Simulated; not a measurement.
# Mg on Re(0001): the work function

The potential energy of an electron, averaged over planes parallel to the surface, for a clean slab of Re(0001) and one with Mg on its upper face (PBE). Zero is each slab's Fermi level.

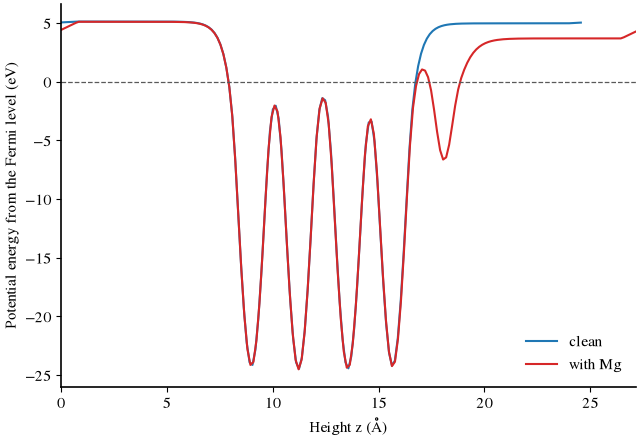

There is one Mg atom to 13.2 Å² of surface. Mg lowers the work function of the covered face from 4.98 to 3.69 eV; the bare lower face of the same slab stays at 5.11 eV. A drop means that the layer carries a dipole with its positive end outwards, of 0.09 e Å for each adsorbate. The slopes at the cell's edges are the counter-step of the dipole correction.

Values given without a source come from calculations.

Run times and hardware (PBE, cutoff 420 eV), all on 4 threads of Arm Neoverse V2, shared host:

| run | formula | atoms | k-mesh | wall time |
| --- | --- | --- | --- | --- |
| relaxation of atoms | Re | 4 | 12×12×1 | 12 s |
| relaxation of atoms and DOS | MgRe8 | 18 | 6×6×1 | 5.3 min |
